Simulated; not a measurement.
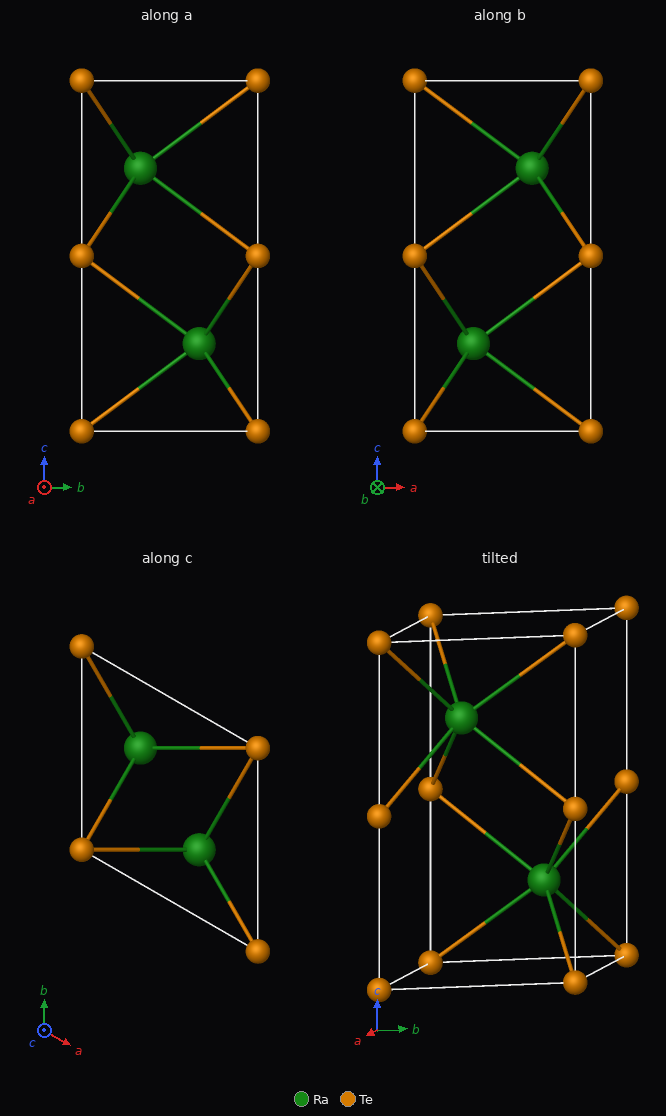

The figure gives a ball-and-stick picture of the atoms, viewed along the a axis, along the b axis, along the c axis and slightly off an axis. One conventional unit cell is outlined, and atoms on its boundary appear in each equivalent place.

Lattice parameters: a = 5.3474 Å, b = 5.3474 Å, c = 9.2215 Å, α = 90.000°, β = 90.000°, γ = 120.000°.

Q: Record the structure as a CIF with its space group and independent sites.

A:
```cif
data_structure
_symmetry_space_group_name_H-M 'P 63/m m c'
_symmetry_Int_Tables_number 194
_cell_length_a 5.3474
_cell_length_b 5.3474
_cell_length_c 9.2215
_cell_angle_alpha 90.000
_cell_angle_beta 90.000
_cell_angle_gamma 120.000
_cell_volume 228.36
loop_
_atom_site_label
_atom_site_type_symbol
_atom_site_symmetry_multiplicity
_atom_site_Wyckoff_symbol
_atom_site_fract_x
_atom_site_fract_y
_atom_site_fract_z
_atom_site_occupancy
Ra1 Ra 2 c 0.3333 0.6667 0.2500 1
Te1 Te 2 a 0.0000 0.0000 0.0000 1
```

The structure was taken from a structure type filled with these elements by a generator (whether the compound takes this form wasn't checked). It was relaxed with the program, DFT PBEsol, scalar-relativistic, plane waves, PAW under a constraint or pressure on the cell, so some stress remains.

At this level of theory the cell isn't at rest (stretched, at -4 GPa), so its distances can differ from those at equilibrium, the more so the softer the solid.

Time and hardware: the PBEsol fixed-volume relaxation behind this (4 atoms in its input) took 26 s of wall time on 4 threads (processor not recorded). Command: `dft run input.yaml --threads 4 --pin off --max-ram 4096MiB --backend cpu --events-out ev --progress --plain --runs-dir out`. The program was a development build.
